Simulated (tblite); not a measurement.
# Geometry relaxation of C8H8OSi

The run: geometry relaxation of C8H8OSi, SMILES C1=CC(c2ccco2)=C[SiH2]1. Method and program: GFN2-xTB geometry optimisation, gas phase (tblite 0.8.0).

It belongs to a series of runs on one base structure; here: H on C replaced by 2-furyl.

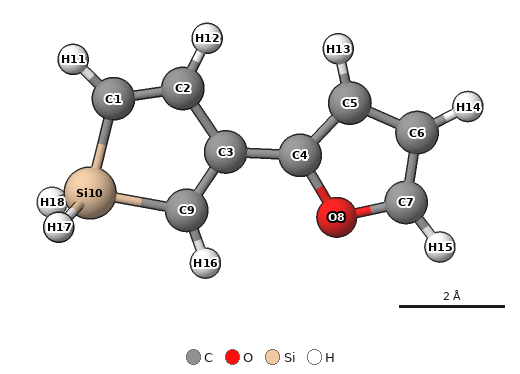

**Figure 1.** The input geometry (ball-and-stick view, seen at a tilt; atoms are numbered from 1 in the order of the input).

Input file:
```
{"job": {"kind": "relax", "xc": "GFN2-xTB", "basis": "xTB"}, "charge": 0, "multiplicity": 1}
C     -2.668500    -0.249900    -0.690700
C     -1.386400    -0.203700    -1.062200
C     -0.409300    -0.025100     0.042900
C      1.003900     0.061700    -0.082400
C      1.808400    -0.028800    -1.200500
C      3.154800     0.103200    -0.807800
C      3.128900     0.262800     0.551700
O      1.857900     0.236900     1.009300
C     -0.994800     0.079900     1.255800
Si    -2.863700    -0.045000     1.165500
H     -3.532300    -0.377200    -1.339800
H     -1.055900    -0.309900    -2.077300
H      1.447700    -0.165200    -2.208700
H      4.045900     0.085900    -1.431700
H      3.883800     0.403600     1.315100
H     -0.503400     0.225200     2.213800
H     -3.539500     1.226300     1.524800
H     -3.386300    -1.274300     1.810500
```

The first line tells a small driver script what to run in tblite; the rest is the geometry in Å.

Launched with:
```bash
OMP_NUM_THREADS=1 python <driver script> task.json out
```

The program's output:
```
step      E/eV     max force
  0    -732.68390    2.034
  1    -732.76656    0.669
  2    -732.79947    0.585
  3    -732.82839    0.435
  4    -732.84735    0.445
  5    -732.87208    0.435
  6    -732.88740    0.249
  7    -732.89511    0.243
  8    -732.89923    0.181
  9    -732.90140    0.105
 10    -732.90243    0.068
 11    -732.90317    0.076
 12    -732.90411    0.104
 13    -732.90506    0.106
 14    -732.90559    0.059
 15    -732.90581    0.034
 16    -732.90597    0.038
 17    -732.90621    0.053
 18    -732.90655    0.068
 19    -732.90696    0.058
 20    -732.90745    0.057
 21    -732.90803    0.079
 22    -732.90866    0.083
 23    -732.90920    0.062
 24    -732.90958    0.045
 25    -732.90986    0.040
 26    -732.91009    0.035
 27    -732.91024    0.033
 28    -732.91033    0.022
 29    -732.91039    0.019
 30    -732.91045    0.022
 31    -732.91050    0.017
 32    -732.91054    0.014
 33    -732.91057    0.016
 34    -732.91060    0.012
 35    -732.91061    0.007
```

Trajectory as extended XYZ (Å, eV, eV/Å), 12 of the 36 frames kept, from step=0 to step=35:
```
18
Properties=species:S:1:pos:R:3:forces:R:3 step=0 energy=-732.68390
C    -2.6685   -0.2499   -0.6907   -0.4730  -0.0030  -0.1320
C    -1.3864   -0.2037   -1.0622    0.1270  -0.0570   0.3740
C    -0.4093   -0.0251    0.0429   -0.7530   0.1450   0.7290
C     1.0039    0.0617   -0.0824    2.0280  -0.0080  -0.1590
C     1.8084   -0.0288   -1.2005   -0.3090  -0.0130  -0.4500
C     3.1548    0.1032   -0.8078    0.4410   0.0610   0.2840
C     3.1289    0.2628    0.5517   -0.6060  -0.0330   0.0500
O     1.8579    0.2369    1.0093   -0.6610  -0.0830  -0.7090
C    -0.9948    0.0799    1.2558   -0.4910   0.0690   0.8620
Si   -2.8637   -0.0450    1.1655   -0.0070   0.0030   0.1200
H    -3.5323   -0.3772   -1.3398    0.5790   0.0130  -0.1840
H    -1.0559   -0.3099   -2.0773    0.1860   0.0180  -0.1920
H     1.4477   -0.1652   -2.2087    0.1380   0.0200   0.1880
H     4.0459    0.0859   -1.4317   -0.5230  -0.0070   0.2590
H     3.8838    0.4036    1.3151   -0.1550  -0.0620  -0.3800
H    -0.5034    0.2252    2.2138    0.3680  -0.0530  -0.5480
H    -3.5395    1.2263    1.5248    0.0810  -0.3720  -0.0190
H    -3.3863   -1.2743    1.8105    0.0310   0.3610  -0.0940
18
Properties=species:S:1:pos:R:3:forces:R:3 step=3 energy=-732.82839
C    -2.6751   -0.2478   -0.6892    0.2110   0.0140  -0.0170
C    -1.3821   -0.2074   -1.0428    0.1030   0.0300   0.2000
C    -0.4165   -0.0153    0.0809   -0.0990  -0.0480  -0.2220
C     1.0327    0.0558   -0.0947   -0.4230  -0.0260  -0.0970
C     1.8205   -0.0271   -1.2181   -0.2990  -0.0360  -0.0990
C     3.1578    0.1050   -0.7965   -0.0900   0.0090   0.0570
C     3.1038    0.2620    0.5567   -0.1290  -0.0140  -0.1250
O     1.8330    0.2345    0.9854   -0.0810   0.0010   0.1370
C    -1.0171    0.0826    1.2876    0.2440   0.0360   0.0410
Si   -2.8703   -0.0455    1.1683   -0.0400  -0.0100  -0.0840
H    -3.5042   -0.3783   -1.3632    0.2200  -0.0200  -0.2790
H    -1.0458   -0.3071   -2.0735    0.0750   0.0470   0.3320
H     1.4520   -0.1660   -2.2125    0.1080  -0.0110  -0.1150
H     4.0250    0.0856   -1.4200    0.1040   0.0040  -0.0060
H     3.8713    0.3995    1.2919   -0.0130  -0.0030   0.0230
H    -0.4704    0.2245    2.1963    0.3140   0.0290   0.1180
H    -3.5367    1.2045    1.5252   -0.1000  -0.0200   0.0690
H    -3.3866   -1.2533    1.8067   -0.1050   0.0180   0.0690
18
Properties=species:S:1:pos:R:3:forces:R:3 step=6 energy=-732.88740
C    -2.6632   -0.2454   -0.6908   -0.1420  -0.0400  -0.0440
C    -1.3679   -0.2067   -1.0115   -0.0490   0.0440  -0.1350
C    -0.4265   -0.0124    0.0961   -0.0180  -0.0610   0.0100
C     1.0041    0.0491   -0.1138    0.1840   0.0850   0.1420
C     1.8029   -0.0286   -1.2324   -0.2120  -0.0410   0.0050
C     3.1387    0.1053   -0.7945   -0.1170  -0.0260  -0.2010
C     3.0709    0.2609    0.5542    0.0520   0.0040  -0.0060
O     1.8001    0.2315    0.9770    0.0110  -0.0230  -0.0250
C    -1.0065    0.0888    1.3148    0.1470   0.0090  -0.0320
Si   -2.8727   -0.0464    1.1626    0.2190   0.0280   0.1160
H    -3.4487   -0.3814   -1.4176    0.1260   0.0040  -0.0530
H    -1.0238   -0.2989   -2.0290    0.2050  -0.0060  -0.0300
H     1.4666   -0.1691   -2.2383    0.0210  -0.0060  -0.0610
H     4.0182    0.0862   -1.4082   -0.0410   0.0100   0.0620
H     3.8544    0.3953    1.2746   -0.1170   0.0050   0.0990
H    -0.4037    0.2275    2.1963   -0.0410   0.0060   0.0270
H    -3.5496    1.1864    1.5353   -0.1240   0.1070   0.0540
H    -3.4020   -1.2359    1.8135   -0.1020  -0.0980   0.0720
18
Properties=species:S:1:pos:R:3:forces:R:3 step=10 energy=-732.90243
C    -2.6632   -0.2473   -0.6912    0.0600   0.0040  -0.0070
C    -1.3672   -0.2027   -1.0131    0.0680  -0.0060  -0.0010
C    -0.4261   -0.0159    0.0982    0.0070   0.0190  -0.0040
C     1.0029    0.0526   -0.1101   -0.0440  -0.0220  -0.0220
C     1.7870   -0.0318   -1.2371    0.0120   0.0040  -0.0270
C     3.1234    0.1037   -0.8040    0.0450  -0.0010   0.0000
C     3.0666    0.2597    0.5464   -0.0020  -0.0030   0.0130
O     1.7987    0.2300    0.9752   -0.0050   0.0050  -0.0130
C    -0.9947    0.0904    1.3201   -0.0190  -0.0100   0.0060
Si   -2.8597   -0.0440    1.1751   -0.0450  -0.0030  -0.0150
H    -3.4283   -0.3822   -1.4387    0.0080   0.0060   0.0390
H    -0.9958   -0.2973   -2.0232    0.0560   0.0080   0.0160
H     1.4678   -0.1708   -2.2499   -0.0600  -0.0020   0.0280
H     4.0109    0.0870   -1.4025   -0.0180  -0.0040  -0.0610
H     3.8371    0.3946    1.2800   -0.0280   0.0010   0.0200
H    -0.3911    0.2292    2.2005   -0.0230   0.0030   0.0180
H    -3.5629    1.1877    1.5422   -0.0060  -0.0330   0.0080
H    -3.4142   -1.2366    1.8204   -0.0060   0.0340   0.0020
18
Properties=species:S:1:pos:R:3:forces:R:3 step=13 energy=-732.90506
C    -2.6541   -0.2472   -0.6919   -0.0090   0.0020  -0.0290
C    -1.3582   -0.2024   -1.0143   -0.0010   0.0010   0.0120
C    -0.4246   -0.0138    0.1008   -0.0080  -0.0120   0.0180
C     1.0018    0.0508   -0.1126    0.0470   0.0220   0.0320
C     1.7870   -0.0318   -1.2396   -0.0500  -0.0070   0.0220
C     3.1237    0.1029   -0.8061   -0.0150  -0.0040  -0.0360
C     3.0656    0.2587    0.5445   -0.0070   0.0050   0.0030
O     1.7982    0.2302    0.9719   -0.0310  -0.0110   0.0050
C    -0.9962    0.0891    1.3224    0.0230   0.0090  -0.0150
Si   -2.8616   -0.0437    1.1759    0.0380  -0.0100  -0.0980
H    -3.4227   -0.3814   -1.4369    0.0310   0.0040   0.0340
H    -0.9775   -0.2959   -2.0222    0.0030   0.0080   0.0470
H     1.4570   -0.1716   -2.2488   -0.0080   0.0000   0.0090
H     4.0055    0.0865   -1.4117    0.0210  -0.0030  -0.0410
H     3.8276    0.3947    1.2854    0.0320   0.0020   0.0080
H    -0.3942    0.2299    2.2038   -0.0250  -0.0030   0.0100
H    -3.5675    1.1829    1.5452   -0.0210   0.0080   0.0070
H    -3.4186   -1.2316    1.8224   -0.0200  -0.0100   0.0120
18
Properties=species:S:1:pos:R:3:forces:R:3 step=16 energy=-732.90597
C    -2.6504   -0.2469   -0.6940   -0.0010   0.0020  -0.0030
C    -1.3544   -0.2022   -1.0135    0.0040   0.0010   0.0100
C    -0.4233   -0.0140    0.1025    0.0120  -0.0020   0.0090
C     1.0025    0.0516   -0.1109   -0.0080   0.0010   0.0140
C     1.7843   -0.0323   -1.2393    0.0050   0.0010   0.0050
C     3.1227    0.1025   -0.8088   -0.0060   0.0020   0.0030
C     3.0655    0.2586    0.5432    0.0170   0.0010  -0.0110
O     1.7979    0.2297    0.9720    0.0350   0.0030   0.0150
C    -0.9958    0.0895    1.3227   -0.0150   0.0070   0.0160
Si   -2.8607   -0.0443    1.1706   -0.0150   0.0000   0.0160
H    -3.4195   -0.3811   -1.4351   -0.0100  -0.0050  -0.0340
H    -0.9699   -0.2947   -2.0186    0.0050   0.0020   0.0020
H     1.4519   -0.1720   -2.2476   -0.0050   0.0000   0.0060
H     4.0039    0.0861   -1.4180   -0.0250  -0.0020   0.0020
H     3.8261    0.3947    1.2872    0.0170  -0.0040  -0.0330
H    -0.3976    0.2300    2.2064   -0.0130  -0.0010   0.0120
H    -3.5706    1.1809    1.5464    0.0030  -0.0180  -0.0140
H    -3.4215   -1.2297    1.8235    0.0010   0.0140  -0.0150
18
Properties=species:S:1:pos:R:3:forces:R:3 step=19 energy=-732.90696
C    -2.6483   -0.2462   -0.6984    0.0130  -0.0080   0.0120
C    -1.3502   -0.2017   -1.0097    0.0070  -0.0040  -0.0180
C    -0.4206   -0.0151    0.1088   -0.0330   0.0280   0.0020
C     1.0045    0.0536   -0.1038   -0.0320  -0.0390  -0.0120
C     1.7801   -0.0329   -1.2364    0.0050   0.0140   0.0010
C     3.1195    0.1024   -0.8125    0.0140   0.0000   0.0100
C     3.0694    0.2589    0.5394    0.0150  -0.0070   0.0040
O     1.8048    0.2293    0.9758    0.0020   0.0150  -0.0140
C    -0.9983    0.0918    1.3258   -0.0170  -0.0170   0.0210
Si   -2.8616   -0.0453    1.1646   -0.0310   0.0060   0.0490
H    -3.4168   -0.3819   -1.4408    0.0260   0.0040  -0.0240
H    -0.9616   -0.2929   -2.0126    0.0130  -0.0030  -0.0240
H     1.4454   -0.1724   -2.2441   -0.0160   0.0010   0.0170
H     3.9971    0.0850   -1.4256    0.0020   0.0000  -0.0130
H     3.8321    0.3940    1.2800    0.0490   0.0020  -0.0160
H    -0.4053    0.2298    2.2127    0.0010   0.0080   0.0260
H    -3.5739    1.1750    1.5440   -0.0120   0.0210  -0.0120
H    -3.4252   -1.2254    1.8210   -0.0050  -0.0220  -0.0090
18
Properties=species:S:1:pos:R:3:forces:R:3 step=22 energy=-732.90866
C    -2.6419   -0.2464   -0.7043    0.0050  -0.0100   0.0150
C    -1.3409   -0.2009   -1.0050   -0.0140   0.0100   0.0050
C    -0.4206   -0.0125    0.1219   -0.0020   0.0010   0.0010
C     1.0049    0.0517   -0.0919    0.0370   0.0170   0.0060
C     1.7724   -0.0320   -1.2306   -0.0160  -0.0080   0.0090
C     3.1153    0.1021   -0.8188    0.0020  -0.0070  -0.0220
C     3.0784    0.2584    0.5329   -0.0160   0.0020   0.0150
O     1.8169    0.2308    0.9803   -0.0350  -0.0100  -0.0040
C    -1.0057    0.0933    1.3358    0.0100  -0.0150  -0.0010
Si   -2.8675   -0.0461    1.1604    0.0050  -0.0010  -0.0300
H    -3.4048   -0.3825   -1.4552    0.0640   0.0120   0.0290
H    -0.9418   -0.2900   -2.0049   -0.0110  -0.0040   0.0050
H     1.4295   -0.1732   -2.2350   -0.0140   0.0010   0.0020
H     3.9842    0.0831   -1.4430    0.0280   0.0030  -0.0130
H     3.8509    0.3930    1.2639    0.0230   0.0020  -0.0090
H    -0.4201    0.2308    2.2288   -0.0070   0.0050  -0.0090
H    -3.5839    1.1688    1.5379   -0.0380   0.0740  -0.0060
H    -3.4342   -1.2221    1.8152   -0.0220  -0.0720   0.0070
18
Properties=species:S:1:pos:R:3:forces:R:3 step=25 energy=-732.90986
C    -2.6374   -0.2476   -0.7050    0.0040   0.0070   0.0200
C    -1.3363   -0.1993   -1.0015    0.0340   0.0060   0.0200
C    -0.4203   -0.0106    0.1294    0.0300  -0.0130   0.0080
C     1.0063    0.0520   -0.0843   -0.0010   0.0240   0.0020
C     1.7676   -0.0322   -1.2267    0.0130  -0.0090  -0.0120
C     3.1133    0.1013   -0.8232   -0.0090  -0.0030   0.0090
C     3.0832    0.2582    0.5297   -0.0020  -0.0020  -0.0270
O     1.8227    0.2310    0.9836    0.0260  -0.0050   0.0100
C    -1.0100    0.0922    1.3414   -0.0100   0.0010  -0.0120
Si   -2.8730   -0.0464    1.1580   -0.0200   0.0010   0.0220
H    -3.3921   -0.3817   -1.4622    0.0030  -0.0010   0.0070
H    -0.9336   -0.2890   -2.0004   -0.0190   0.0010   0.0210
H     1.4189   -0.1734   -2.2288   -0.0130   0.0000  -0.0050
H     3.9794    0.0823   -1.4534   -0.0060   0.0030   0.0160
H     3.8660    0.3925    1.2514   -0.0350  -0.0020  -0.0090
H    -0.4296    0.2321    2.2377   -0.0040  -0.0030  -0.0190
H    -3.5930    1.1731    1.5319    0.0040  -0.0040  -0.0250
H    -3.4409   -1.2282    1.8109    0.0040  -0.0010  -0.0260
18
Properties=species:S:1:pos:R:3:forces:R:3 step=29 energy=-732.91039
C    -2.6332   -0.2470   -0.7036   -0.0080   0.0030   0.0020
C    -1.3312   -0.1984   -0.9967   -0.0080  -0.0050  -0.0020
C    -0.4176   -0.0108    0.1349   -0.0100   0.0040   0.0030
C     1.0080    0.0543   -0.0801    0.0010  -0.0090   0.0020
C     1.7649   -0.0329   -1.2256   -0.0100   0.0050   0.0010
C     3.1115    0.1004   -0.8265   -0.0020  -0.0010  -0.0070
C     3.0859    0.2577    0.5257    0.0010  -0.0020   0.0010
O     1.8282    0.2309    0.9853   -0.0080   0.0050  -0.0080
C    -1.0133    0.0921    1.3438    0.0090   0.0030   0.0110
Si   -2.8767   -0.0465    1.1581    0.0180   0.0000  -0.0070
H    -3.3845   -0.3815   -1.4642    0.0030   0.0010   0.0120
H    -0.9298   -0.2881   -1.9952    0.0000   0.0000   0.0010
H     1.4110   -0.1736   -2.2261   -0.0040   0.0010   0.0000
H     3.9760    0.0822   -1.4577    0.0100  -0.0010  -0.0040
H     3.8692    0.3921    1.2450    0.0050   0.0020   0.0120
H    -0.4352    0.2323    2.2407    0.0060   0.0010   0.0120
H    -3.5974    1.1738    1.5255   -0.0010   0.0000  -0.0140
H    -3.4444   -1.2307    1.8051   -0.0030  -0.0050  -0.0140
18
Properties=species:S:1:pos:R:3:forces:R:3 step=32 energy=-732.91054
C    -2.6326   -0.2462   -0.7022   -0.0020  -0.0040  -0.0040
C    -1.3308   -0.1988   -0.9951    0.0000   0.0050   0.0000
C    -0.4178   -0.0104    0.1368    0.0070  -0.0030   0.0010
C     1.0078    0.0538   -0.0791    0.0050   0.0080  -0.0030
C     1.7634   -0.0324   -1.2256    0.0070  -0.0040  -0.0010
C     3.1109    0.0999   -0.8281    0.0030   0.0020   0.0050
C     3.0869    0.2571    0.5244   -0.0080   0.0050   0.0040
O     1.8293    0.2317    0.9848   -0.0050  -0.0060   0.0060
C    -1.0131    0.0924    1.3459    0.0110   0.0020   0.0040
Si   -2.8758   -0.0465    1.1586    0.0020   0.0000  -0.0020
H    -3.3827   -0.3814   -1.4631   -0.0140   0.0000   0.0010
H    -0.9295   -0.2879   -1.9937    0.0030  -0.0020   0.0000
H     1.4081   -0.1734   -2.2256   -0.0020   0.0010   0.0000
H     3.9764    0.0819   -1.4586   -0.0060  -0.0030  -0.0050
H     3.8699    0.3922    1.2447   -0.0030  -0.0020  -0.0070
H    -0.4353    0.2325    2.2430    0.0080   0.0020   0.0110
H    -3.5982    1.1738    1.5207   -0.0040   0.0060  -0.0050
H    -3.4454   -1.2321    1.8005   -0.0030  -0.0070  -0.0050
18
Properties=species:S:1:pos:R:3:forces:R:3 step=35 energy=-732.91061
C    -2.6326   -0.2463   -0.7020    0.0040  -0.0020   0.0000
C    -1.3307   -0.1985   -0.9945    0.0030   0.0010   0.0000
C    -0.4174   -0.0104    0.1376    0.0000   0.0010  -0.0010
C     1.0080    0.0542   -0.0792   -0.0050   0.0000  -0.0010
C     1.7634   -0.0326   -1.2257    0.0010   0.0000   0.0010
C     3.1109    0.1000   -0.8282   -0.0010   0.0010   0.0030
C     3.0865    0.2574    0.5243    0.0010   0.0010   0.0000
O     1.8291    0.2315    0.9850    0.0020   0.0000   0.0000
C    -1.0118    0.0927    1.3473   -0.0030  -0.0020  -0.0010
Si   -2.8748   -0.0465    1.1587   -0.0030   0.0010   0.0060
H    -3.3838   -0.3813   -1.4621   -0.0050   0.0000   0.0010
H    -0.9293   -0.2881   -1.9930    0.0040  -0.0010   0.0020
H     1.4069   -0.1732   -2.2254    0.0040   0.0010   0.0020
H     3.9761    0.0814   -1.4593   -0.0070  -0.0020   0.0000
H     3.8698    0.3921    1.2443    0.0010   0.0000  -0.0020
H    -0.4342    0.2328    2.2450    0.0020   0.0000  -0.0050
H    -3.5987    1.1744    1.5178    0.0010  -0.0020  -0.0020
H    -3.4460   -1.2335    1.7976    0.0010   0.0010  -0.0030
```

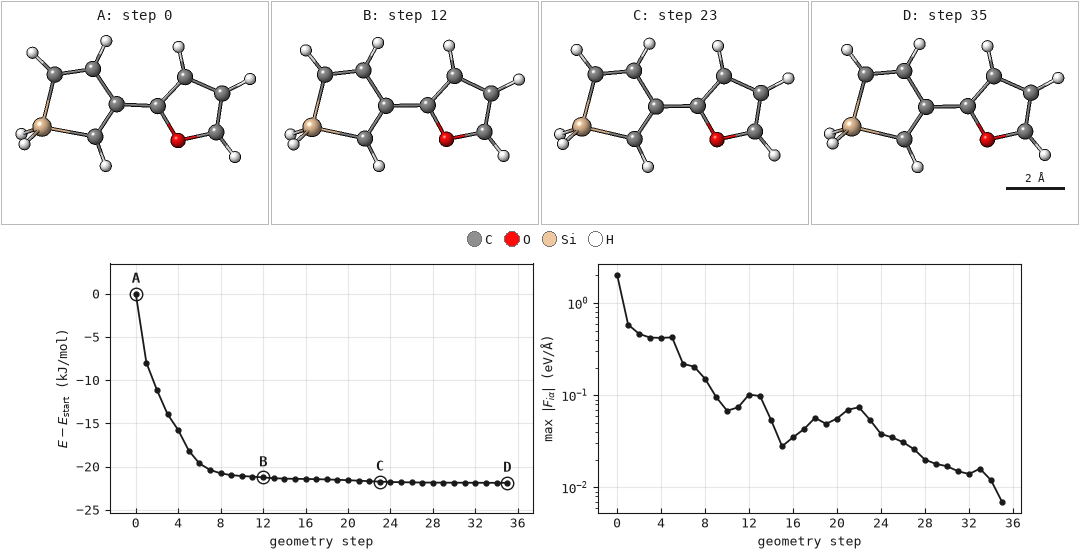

**Figure 2.** Frames of the relaxation (ball-and-stick view, seen on its broad side) above the curves, on which the letters mark them (steps are counted from 0).

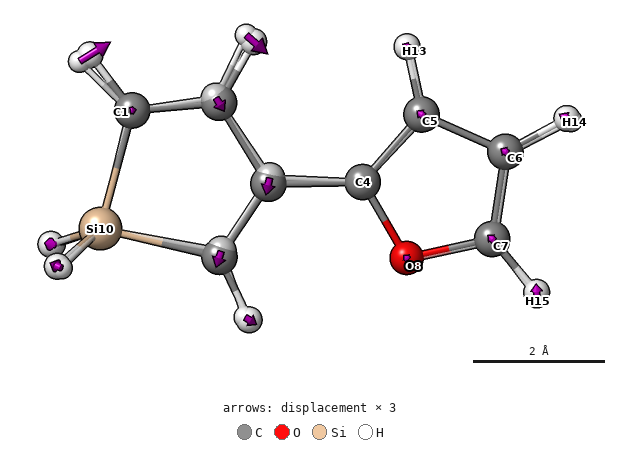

**Figure 3.** Start (faint) and end (solid) with the displacements as pink arrows, magnified 3 times (ball-and-stick view, seen on its broad side). The two geometries are laid on each other by the best rigid fit. H11 moves most after the best rigid fit: 0.19 Å. By element the largest moves are H 0.19 Å, C 0.10 Å, O 0.04 Å, Si 0.01 Å. Among the contacts that change: C4–O8 1.397 → 1.356 Å, C3–C4 1.421 → 1.443 Å, Si10–H17 1.484 → 1.464 Å, C2–C3 1.486 → 1.467 Å. Among the angles that change: Si10–C9–H16 120.1° → 128.7°, Si10–C1–H11 121.3° → 128.3°, C2–C3–C4 126.6° → 120.3°. Over 35 geometry steps the energy falls by 21.9 kJ/mol. Largest force component: 2 eV/Å at the start, 0.007 eV/Å at the end. (Atoms are counted from 1 in the order of the input.)

Key numbers:

```csv
quantity,value
outcome,converged
total energy,−732.9106 eV
hardware,"1 CPU thread, shared host"
wall time,0.55 s
peak memory,0.18 GiB
```

Hardware used: one thread of Arm Neoverse N1. The machine was shared with other jobs.
